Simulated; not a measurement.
# Simulated STM of Pt(100)-(3x1)-Sn, hollow site

Wanted: filled- and empty-state images of Pt(100)-(3x1)-Sn, hollow site.

Calculated with an electronic-structure code; plane-wave DFT, LDA, built-in PAW, in the first sound run; inputs show where later runs differ.

### Step 1. Set-up

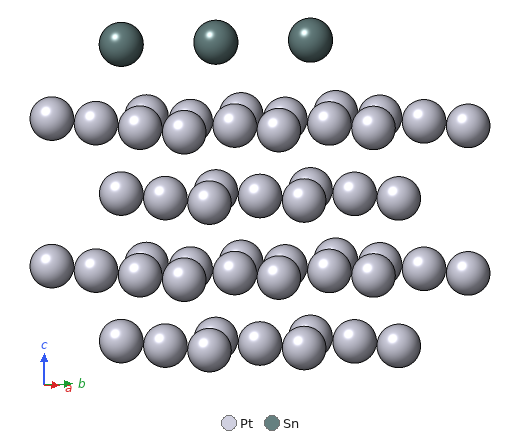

Start, viewed from the side, with the c axis up; platinum light grey, tin teal. 1×3×1 cells are drawn. Some periodic images of atoms are drawn too.

The cell holds 13 atoms: 12 Pt and 1 Sn. Cell: a = 8.316 Å, b = 2.772 Å, c = 24.886 Å, α = 90.0°, β = 90.0°, γ = 90.0°. Vacuum lies along c.

### Step 2. Relaxing the slab

The structure is relaxed first, because levels and dipoles at a surface follow the positions of the outer atoms.

Contents of input.yaml:

```yaml
crystal:
  lattice:
    - [8.3155757468, 0.0, 0.0]
    - [0.0, 2.7718585823, 0.0]
    - [0.0, 0.0, 24.8858414693]
  atoms:
    - { symbol: Pt, position: [0.16666667, 0.5, 0.341559678] }
    - { symbol: Pt, position: [0.5, 0.5, 0.341559678] }
    - { symbol: Pt, position: [0.83333333, 0.5, 0.341559678] }
    - { symbol: Pt, position: [0.0, 0.0, 0.4203193214] }
    - { symbol: Pt, position: [0.33333333, 0.0, 0.4203193214] }
    - { symbol: Pt, position: [0.66666667, 0.0, 0.4203193214] }
    - { symbol: Pt, position: [0.16666667, 0.5, 0.4990789649] }
    - { symbol: Pt, position: [0.5, 0.5, 0.4990789649] }
    - { symbol: Pt, position: [0.83333333, 0.5, 0.4990789649] }
    - { symbol: Pt, position: [0.0, 0.0, 0.5778386083] }
    - { symbol: Pt, position: [0.33333333, 0.0, 0.5778386083] }
    - { symbol: Pt, position: [0.66666667, 0.0, 0.5778386083] }
    - { symbol: Sn, position: [0.1666666667, 0.5, 0.658440322] }
kpoints:
  mp_grid: { grid: [4, 10, 1] }
hamiltonian:
  xc: lda
scf:
  occupations: { method: fermi_dirac, width: 0.1 }
  convergence: { dr2_threshold: 1.0e-08 }
efield:
  axis: 3
  dipole_correction: true
  ramp_position: 0.97
  ramp_width: 0.06
relax:
  f_tol: 0.015
  max_steps: 90
  constraints: [{ sites: [0, 1, 2, 3, 4, 5] }]
output:
  write_potential: true
  write_density: true
  volumetric_format: npy
```

The run is started by

```sh
$ dft run input.yaml --threads 4 --pin off --max-ram 6144MiB --backend cpu --events-out ev --progress --plain --runs-dir out
```

Numbers of over 12 decimals in the logs are rounded to 6 here.

The log of the run:

```text
Engine: dft, aarch64-unknown-linux-gnu
Pseudopotentials: kind: paw
Pseudopotential: Pt, paw, valence charge 18, recommended cutoff 420 eV (normal), Pt.paw
Pseudopotential: Sn, paw, valence charge 14, recommended cutoff 420 eV (normal), Sn.paw
Functional definition: SPW92
  exchange = slater_x
  correlation = pw_c
Crystal: 13 atoms, lattice volume = 573.609 Å³
Basis set: ecut = 420 eV, 11225 PW (Γ)
Bands: 138, of which v1, the nominal top of the filled ones, is band 115 counted from 1 (114 counted from 0)
Symmetry: 4 space group operations
Space group: Pmm2 (ITA 25), of the structure as read, at distance tolerance 8.3e-5 Å
k-points: 18 of 40
Non-local potential: Pt, projectors of the file, l = 0: 3, l = 1: 2, l = 2: 2, l = 3: 1
Non-local potential: Sn, projectors of the file, l = 0: 2, l = 1: 2, l = 2: 2, l = 3: 2
PAW form: soft (Blöchl's): semilocal exchange-correlation on the pseudo side does not see the compensation charge
PAW frozen core: Pt, regenerated for the run's functional, and the local potential with it (the file was generated under x = pbe(κ = 0.804, μ = 0.219515), c = pbe(β = 0.066725))
PAW frozen core: Sn, regenerated for the run's functional, and the local potential with it (the file was generated under x = pbe(κ = 0.804, μ = 0.219515), c = pbe(β = 0.066725))
PAW one-centre angular grid: Pt, 590 points (default); XC on 64 Gauss nodes
PAW one-centre angular grid: Sn, 590 points (default); XC on 64 Gauss nodes
Initial density: superposition of atomic densities (neutral atoms: chi_scale 0, normalization atom), corrected by the library's trained network
Initial wavefunctions: pseudopotential atomic-orbital guess
Functional: x = slater, c = lda
SCF iter   1: F=—  HF=-152814.434060 eV  |F-HF|=—  |Δ(HF+E_count)|=         —  Δρ=8.01e-3  dr2=2.79e0  ethr=1.77e-3  p=0.112 e·Å  D=3.55e-2 V/Å  ΔV_dip=-0.88 eV  dr2_dipole=6.00e-1  V_vac-E_F(+/−)=4.61/5.49 eV  ⟨swp⟩=7.4  Hψ=10662  notcnv=0  defer=100
efield: sawtooth ramp at fractional position 0.9700 (set: `efield.ramp_position`, or a place that a band, a saddle search or an elastic batch's reference lends), width 0.0600; the density the first Hamiltonian is built on has a dipole p = 0.112 e·Å; the dipole correction subtracts the counter field D = 3.55e-2 V/Å, which shifts the + side's vacuum level by -0.88 eV against the − side's; the planar-averaged density in the ramp window peaks in size at 6.5e-6 e/Å³
preconditioner: auto → LDOS  [metal: Δε(μ)=0.004 eV  Ē_g=8.446 eV  σ=0.100 eV  W_gap=0.01  n_scr=102 (ndim 8)  ℏωp=17.9 eV  f_vac=0.587  D(μ)=20.86/eV (n_scr^D=156)  β→1.0]
SCF iter   2: F=—  HF=-152814.363787 eV  |F-HF|=—  |Δ(HF+E_count)|=   7.03e-2  Δρ=4.30e-3  dr2=2.05e-1  ethr=1.21e-3  p=0.156 e·Å  D=4.93e-2 V/Å  ΔV_dip=-1.23 eV  dr2_dipole=2.21e-2  V_vac-E_F(+/−)=4.84/6.07 eV  ⟨swp⟩=2.0  Hψ=3104  notcnv=0  defer=134
SCF iter   3: F=—  HF=-152814.350300 eV  |F-HF|=—  |Δ(HF+E_count)|=   1.35e-2  Δρ=2.04e-3  dr2=1.18e-1  ethr=8.92e-5  p=0.147 e·Å  D=4.64e-2 V/Å  ΔV_dip=-1.16 eV  dr2_dipole=5.04e-3  V_vac-E_F(+/−)=4.76/5.92 eV  ⟨swp⟩=2.7  Hψ=3977  notcnv=0  defer=135
SCF iter   4: F=—  HF=-152814.337533 eV  |F-HF|=—  |Δ(HF+E_count)|=   1.28e-2  Δρ=6.72e-4  dr2=5.88e-3  ethr=5.15e-5  p=0.159 e·Å  D=5.03e-2 V/Å  ΔV_dip=-1.25 eV  dr2_dipole=3.86e-6  V_vac-E_F(+/−)=4.79/6.04 eV  ⟨swp⟩=2.0  Hψ=3400  notcnv=0  defer=135
SCF iter   5: F=—  HF=-152814.337252 eV  |F-HF|=—  |Δ(HF+E_count)|=   2.81e-4  Δρ=2.98e-4  dr2=2.71e-3  ethr=2.56e-6  p=0.159 e·Å  D=5.02e-2 V/Å  ΔV_dip=-1.25 eV  dr2_dipole=1.40e-5  V_vac-E_F(+/−)=4.78/6.03 eV  ⟨swp⟩=2.2  Hψ=3473  notcnv=0  defer=135
SCF iter   6: F=—  HF=-152814.337226 eV  |F-HF|=—  |Δ(HF+E_count)|=   2.64e-5  Δρ=1.16e-4  dr2=5.26e-4  ethr=1.18e-6  p=0.160 e·Å  D=5.04e-2 V/Å  ΔV_dip=-1.25 eV  dr2_dipole=3.24e-6  V_vac-E_F(+/−)=4.78/6.04 eV  ⟨swp⟩=1.0  Hψ=2348  notcnv=0  defer=135
SCF iter   7: F=—  HF=-152814.337212 eV  |F-HF|=—  |Δ(HF+E_count)|=   1.38e-5  Δρ=4.79e-5  dr2=3.73e-5  ethr=2.29e-7  p=0.160 e·Å  D=5.05e-2 V/Å  ΔV_dip=-1.26 eV  dr2_dipole=2.85e-6  V_vac-E_F(+/−)=4.78/6.04 eV  ⟨swp⟩=1.6  Hψ=2506  notcnv=0  defer=135
SCF iter   8: F=—  HF=-152814.337247 eV  |F-HF|=—  |Δ(HF+E_count)|=   3.45e-5  Δρ=1.87e-5  dr2=5.30e-6  ethr=1.62e-8  p=0.160 e·Å  D=5.05e-2 V/Å  ΔV_dip=-1.26 eV  dr2_dipole=1.12e-7  V_vac-E_F(+/−)=4.78/6.04 eV  ⟨swp⟩=2.1  Hψ=3413  notcnv=0  defer=135
SCF iter   9: F=—  HF=-152814.336703 eV  |F-HF|=—  |Δ(HF+E_count)|=   5.43e-4  Δρ=1.00e-5  dr2=1.27e-6  ethr=2.30e-9  p=0.160 e·Å  D=5.04e-2 V/Å  ΔV_dip=-1.26 eV  dr2_dipole=2.74e-8  V_vac-E_F(+/−)=4.78/6.04 eV  ⟨swp⟩=2.3  Hψ=3753  notcnv=0  defer=127
SCF iter  10: F=—  HF=-152814.336704 eV  |F-HF|=—  |Δ(HF+E_count)|=   1.81e-7  Δρ=4.89e-6  dr2=4.29e-7  ethr=5.54e-10  p=0.160 e·Å  D=5.04e-2 V/Å  ΔV_dip=-1.26 eV  dr2_dipole=9.84e-11  V_vac-E_F(+/−)=4.78/6.04 eV  ⟨swp⟩=2.1  Hψ=3415  notcnv=0  defer=127
SCF iter  11: F=—  HF=-152814.336704 eV  |F-HF|=—  |Δ(HF+E_count)|=   1.10e-7  Δρ=1.93e-6  dr2=4.68e-8  ethr=1.87e-10  p=0.160 e·Å  D=5.04e-2 V/Å  ΔV_dip=-1.26 eV  dr2_dipole=7.69e-12  V_vac-E_F(+/−)=4.78/6.04 eV  ⟨swp⟩=2.1  Hψ=3374  notcnv=0  defer=127
SCF iter  12: F=-152814.336704 eV  HF=-152814.336704 eV  |F-HF|=2.85e-9  |Δ(HF+E_count)|=   4.48e-9  Δρ=7.61e-7  dr2=7.35e-9  ethr=4.35e-12  p=0.160 e·Å  D=5.04e-2 V/Å  ΔV_dip=-1.26 eV  dr2_dipole=1.01e-10  V_vac-E_F(+/−)=4.78/6.04 eV  ⟨swp⟩=10.2  Hψ=17644  notcnv=0
SCF 1 converged in 12 iterations: F = -152814.336704 eV  dr2 = 7.35e-9
  greatest PAW one-centre occupation: 1.000 electrons in one spin orbital (limit 2), on the Pt atom at site 8 (counted from 0), in its partial waves of l = 0
relax step   1: F+E_penalty+E_count = -152814.33670370 eV  Δ(F+E_penalty+E_count) = +0.000e0 eV  max|allowed force component| = 7.297e-1 eV/Å  Δτ_max = 0.0000 Å  (12 SCF iters, accepted)
Initial density: handed on by an earlier stage of this run
Initial wavefunctions: those handed on with the density
iter 1 solved again at ethr=3.56e-4 eV; its pass at ethr=3.10e-3 eV (dr2=8.19e-1 eV) is discarded
SCF iter   1: F=—  HF=-152814.534265 eV  |F-HF|=—  |Δ(HF+E_count)|=         —  Δρ=8.14e-3  dr2=8.18e-1  ethr=3.56e-4  p=0.160 e·Å  D=5.04e-2 V/Å  ΔV_dip=-1.26 eV  dr2_dipole=2.89e-2  V_vac-E_F(+/−)=4.76/6.02 eV  ⟨swp⟩=1.9  Hψ=9639  notcnv=0  defer=133
[...]
SCF 3 converged in 10 iterations: F = -152814.487653 eV  dr2 = 3.88e-9
relax step   3: F+E_penalty+E_count = -152814.48765335 eV  Δ(F+E_penalty+E_count) = -1.620e-2 eV  max|allowed force component| = 4.850e-2 eV/Å  Δτ_max = 0.0307 Å  (10 SCF iters, accepted)
[...]
relax step   4: F+E_penalty+E_count = -152814.48825038 eV  Δ(F+E_penalty+E_count) = -5.970e-4 eV  max|allowed force component| = 1.749e-2 eV/Å  Δτ_max = 0.0146 Å  (9 SCF iters, accepted)
SCF iter   1: F=—  HF=-152814.488943 eV  |F-HF|=—  |Δ(HF+E_count)|=         —  Δρ=2.35e-4  dr2=2.35e-4  ethr=1.26e-6  p=0.143 e·Å  D=4.52e-2 V/Å  ΔV_dip=-1.12 eV  dr2_dipole=4.28e-6  V_vac-E_F(+/−)=4.90/6.03 eV  ⟨swp⟩=2.9  Hψ=5386  notcnv=0  defer=140
efield: sawtooth ramp at fractional position 0.9700 (set: `efield.ramp_position`, or a place that a band, a saddle search or an elastic batch's reference lends), width 0.0600; the density the first Hamiltonian is built on has a dipole p = 0.143 e·Å; the dipole correction subtracts the counter field D = 4.52e-2 V/Å, which shifts the + side's vacuum level by -1.12 eV against the − side's; the planar-averaged density in the ramp window peaks in size at 1.7e-6 e/Å³
preconditioner: auto → LDOS  [metal: Δε(μ)=0.006 eV  Ē_g=8.633 eV  σ=0.100 eV  W_gap=0.02  n_scr=102 (ndim 8)  ℏωp=17.9 eV  f_vac=0.593  D(μ)=20.12/eV (n_scr^D=150)  β→1.0]
SCF iter   2: F=—  HF=-152814.488925 eV  |F-HF|=—  |Δ(HF+E_count)|=   1.75e-5  Δρ=1.04e-4  dr2=1.41e-4  ethr=1.02e-7  p=0.143 e·Å  D=4.51e-2 V/Å  ΔV_dip=-1.12 eV  dr2_dipole=1.40e-5  V_vac-E_F(+/−)=4.90/6.03 eV  ⟨swp⟩=2.6  Hψ=4763  notcnv=0  defer=140
SCF iter   3: F=—  HF=-152814.488893 eV  |F-HF|=—  |Δ(HF+E_count)|=   3.27e-5  Δρ=3.08e-5  dr2=1.82e-5  ethr=6.11e-8  p=0.143 e·Å  D=4.52e-2 V/Å  ΔV_dip=-1.12 eV  dr2_dipole=8.53e-10  V_vac-E_F(+/−)=4.90/6.03 eV  ⟨swp⟩=2.1  Hψ=3918  notcnv=0  defer=140
SCF iter   4: F=—  HF=-152814.488373 eV  |F-HF|=—  |Δ(HF+E_count)|=   5.19e-4  Δρ=1.19e-5  dr2=1.69e-6  ethr=7.92e-9  p=0.143 e·Å  D=4.52e-2 V/Å  ΔV_dip=-1.12 eV  dr2_dipole=1.04e-10  V_vac-E_F(+/−)=4.90/6.03 eV  ⟨swp⟩=2.8  Hψ=4067  notcnv=0  defer=140
SCF iter   5: F=—  HF=-152814.488373 eV  |F-HF|=—  |Δ(HF+E_count)|=   5.93e-8  Δρ=4.92e-6  dr2=5.80e-7  ethr=7.33e-10  p=0.143 e·Å  D=4.52e-2 V/Å  ΔV_dip=-1.12 eV  dr2_dipole=3.01e-9  V_vac-E_F(+/−)=4.90/6.03 eV  ⟨swp⟩=2.2  Hψ=3655  notcnv=0  defer=140
SCF iter   6: F=—  HF=-152814.488373 eV  |F-HF|=—  |Δ(HF+E_count)|=   1.61e-7  Δρ=2.14e-6  dr2=1.12e-7  ethr=2.52e-10  p=0.143 e·Å  D=4.51e-2 V/Å  ΔV_dip=-1.12 eV  dr2_dipole=4.82e-10  V_vac-E_F(+/−)=4.90/6.03 eV  ⟨swp⟩=1.9  Hψ=3070  notcnv=0  defer=140
SCF iter   7: F=—  HF=-152814.488373 eV  |F-HF|=—  |Δ(HF+E_count)|=   1.73e-8  Δρ=9.39e-7  dr2=1.45e-8  ethr=4.85e-11  p=0.143 e·Å  D=4.51e-2 V/Å  ΔV_dip=-1.12 eV  dr2_dipole=1.09e-10  V_vac-E_F(+/−)=4.90/6.03 eV  ⟨swp⟩=1.9  Hψ=3339  notcnv=0  defer=140
SCF iter   8: F=-152814.488373 eV  HF=-152814.488373 eV  |F-HF|=7.86e-10  |Δ(HF+E_count)|=   5.01e-9  Δρ=4.47e-7  dr2=2.75e-9  ethr=4.35e-12  p=0.143 e·Å  D=4.51e-2 V/Å  ΔV_dip=-1.12 eV  dr2_dipole=9.43e-12  V_vac-E_F(+/−)=4.90/6.03 eV  ⟨swp⟩=9.3  Hψ=16218  notcnv=0
SCF 5 converged in 8 iterations: F = -152814.488373 eV  dr2 = 2.75e-9
relax step   5: F+E_penalty+E_count = -152814.48837342 eV  Δ(F+E_penalty+E_count) = -1.230e-4 eV  max|allowed force component| = 3.654e-3 eV/Å  Δτ_max = 0.0052 Å  (8 SCF iters, accepted)
NSCF: frozen V_eff on 18 k-points
the band table was solved once a step of the walk had ended and its energy, with any forces and stress, was formed, with the checks that follow a solve (12055 applications of the Hamiltonian). They found nothing against the state; the energy, forces and stress were not computed again (output.eigenvalues in the input reference)
WARN: The output density's exchange-correlation potential varies sharply where the density is thin. Do not read a vacuum level from v_tot or v_xc, or from such a field of the output density. On a cell that repeats whose density bears no net charge and no dipole along the vacuum's axis use v_es (v_loc + v_h of the components); under efield.dipole_correction with no amplitude use v_es + v_field, which holds any externa [...]
SCF converged after 8 iterations
Free energy (F): -152814.488373 eV
Harris-Foulkes:  -152814.488373 eV  (|F-HF|=7.86e-10)
Internal energy: -152813.851489 eV  (E = F + TS)
E sigma→0 (E₀):  -152814.169931 eV
Entropy (-TS):   -0.636885 eV (-48.991 meV/atom)
Fermi energy:    4.228743 eV
Dipole field:    D = 0.045150 V/Å  (p = 0.143124 e·Å, saw-weighted, corrected)
Work function:   Φ+ = 4.9044 eV   Φ− = 6.0280 eV
Levels:          The Fermi level and band energies are counted from a zero that moves with the ramp; work functions are not
--- Per-component energies (eV) ---
  E_band       = -5805.563682
  E_kinetic    = 7844.596462
  E_local      = -400412.214350  (includes V_loc(G=0)·N_el)
  E_nonlocal   = 2459.669290
  E_hartree    = 195957.394503
  E_xc         = -3496.900707
  E_vxc        = -3722.608724  (∫ρ·V_xc dr)
  E_paw        = -114129.027852  (= ΣΔE_a)
  E_vpaw       = -3897.499332  (= ΣTr[D̂ρ^β])
  E_aug_tail   = 0.002082  (compensation charges beyond the density's cutoff)
  E_efield     = 0.003231  (sawtooth field / dipole correction)
  E_vefield    = 7.695091  (∫n·V_field dr)
  E_ewald      = 158956.634520
  E_core_change = 5.991332  (= ΣΔE_core)
  E_smearing   = -0.636885  (= −TS)
  E_closure    = 0.000000  (closes the sum)
  Σ components = -152814.488373   (vs F -152814.488373, Δ=0.00e0)
--- Forces (eV/Å), atoms counted from 1 ---
  atom   1  Pt     0.00000000    -0.00000000     0.68837389
  atom   2  Pt     0.01210503     0.00000000     0.62534291
  atom   3  Pt    -0.01210503     0.00000000     0.62534291
  atom   4  Pt     0.10499243    -0.00000000    -0.53151067
  atom   5  Pt    -0.10499243     0.00000000    -0.53151067
  atom   6  Pt     0.00000000    -0.00000000    -0.87325265
  atom   7  Pt     0.00000000    -0.00000000    -0.00365442
  atom   8  Pt     0.00271928     0.00000000    -0.00140413
  atom   9  Pt    -0.00271928    -0.00000000    -0.00140413
  atom  10  Pt    -0.00140419     0.00000000     0.00130396
  atom  11  Pt     0.00140419    -0.00000000     0.00130396
  atom  12  Pt    -0.00000000     0.00000000    -0.00052368
  atom  13  Sn    -0.00000000     0.00000000     0.00144927
  max |Σ_I F_I| component: 1.43e-4 eV/Å
--- Band table (eV; the first three rows and the last of 18) ---
  k-point 0: bands = [... 111 lower, 3.6634, 3.6708, 3.8498, 3.9502, 4.1187, 4.1358, 4.2052, 4.2364, ... 19 higher]
  k-point 1: bands = [... 111 lower, 3.6158, 3.6529, 3.6826, 3.7417, 3.9852, 4.0935, 4.1136, 4.2027, ... 19 higher]
  k-point 2: bands = [... 111 lower, 3.5765, 3.5910, 3.6237, 3.8889, 3.9934, 4.2237, 4.2638, 4.3105, ... 19 higher]
  k-point 17: bands = [... 111 lower, 4.6520, 4.6683, 4.9585, 5.2930, 5.7985, 6.2466, 6.3704, 6.3949, ... 19 higher]
--- Relaxed structure (5 steps of the walk, 5 accepted, 0 SCFs on fresh bases) ---
  F+E_penalty+E_count = -152814.48837342 eV   max|allowed force component| = 3.654e-3 eV/Å
  atoms:
    - { symbol: Pt, position: [0.166667, 0.5, 0.341560] }
    - { symbol: Pt, position: [0.500000, 0.5, 0.341560] }
    - { symbol: Pt, position: [0.833333, 0.5, 0.341560] }
    - { symbol: Pt, position: [1.6666666615193182e-9, 0.0, 0.4203193214] }
    - { symbol: Pt, position: [0.333333, 0.0, 0.4203193214] }
    - { symbol: Pt, position: [0.666667, 0.0, 0.4203193214] }
    - { symbol: Pt, position: [0.166667, 0.5, 0.498579] }
    - { symbol: Pt, position: [0.497925, 0.5, 0.496553] }
    - { symbol: Pt, position: [0.835408, 0.5, 0.496553] }
    - { symbol: Pt, position: [-0.010512, 1.7506346418978416e-18, 0.576849] }
    - { symbol: Pt, position: [0.343846, -1.750634641897839e-18, 0.576849] }
    - { symbol: Pt, position: [0.666667, 0, 0.571727] }
    - { symbol: Sn, position: [0.166667, 0.5, 0.650548] }
```

The job ended after 6.2 min (4 threads of Arm Neoverse N1, shared host; peak memory 2.2 GiB; 24 min of CPU time).

Relaxation path:

```csv
step,energy less that of the first step (eV),largest force component (eV/Å)
1,0.0000,0.7297
2,-0.1347,0.2906
3,-0.1509,0.0485
4,-0.1515,0.0175
5,-0.1517,0.0037
```

The run keeps the 4 symmetry operations that it works with, so distortions that break them were not tested.

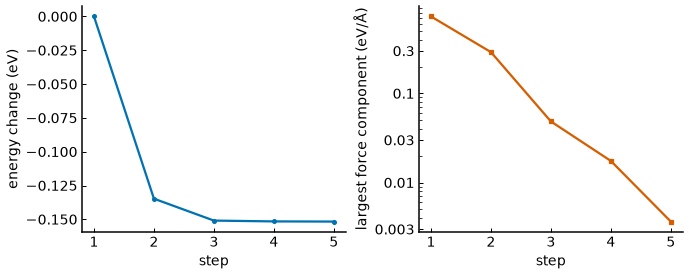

Energy and largest force along the relaxation.

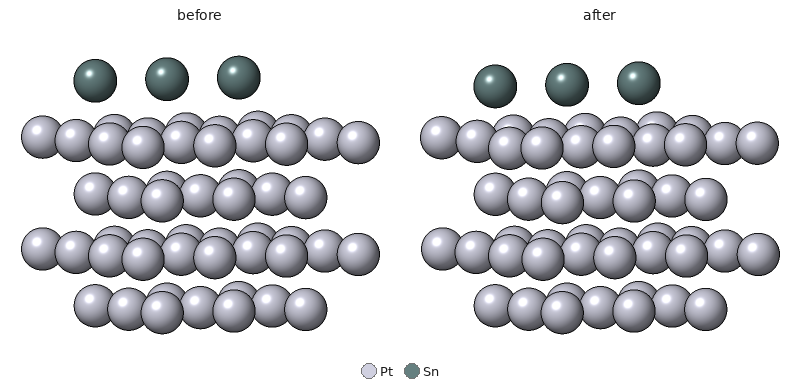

Before and after, at one scale.

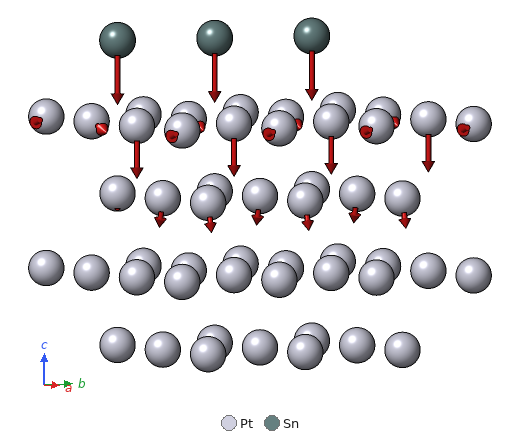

Displacements in the relaxation, exaggerated; the longest in the cell stands for 0.20 Å. 1×3×1 cells are drawn. Some periodic images of atoms are drawn too.

The atoms that moved most (Å):

```csv
atom,dx,dy,dz,length
Sn13,0.000,0.000,-0.196,0.196
Pt12,0.000,0.000,-0.152,0.152
Pt11,0.087,0.000,-0.025,0.091
Pt10,-0.087,0.000,-0.025,0.091
Pt9,0.017,0.000,-0.063,0.065
Pt8,-0.017,0.000,-0.063,0.065
Pt7,0.000,0.000,-0.012,0.012
```

Numbers from this step:

| Property | Result |
| --- | --- |
| energy at zero smearing | -152814.1699 eV |
| work function, upper face | 4.904 eV |
| work function, lower face | 6.028 eV |
| dipole along the normal | 0.1431 e·Å |
| step between the vacuum levels | -1.124 eV |

The relaxation took 5 steps and lowered the energy by 0.15 eV; the largest force on the free atoms ends at 0.0037 eV/Å.

The work function of the upper face is 4.90 eV.

(Part 1 of 3 ends here.)

[Logs are printed without paths, hosts, clocks, repeated set-up lines and the standing remarks that a program may print on its own settings, such as how far it seeks lower states.]

[Hosts, paths, dates, database ids (printed as entryN), source tags and the programs' standing remarks are cut or masked in the printed files.]
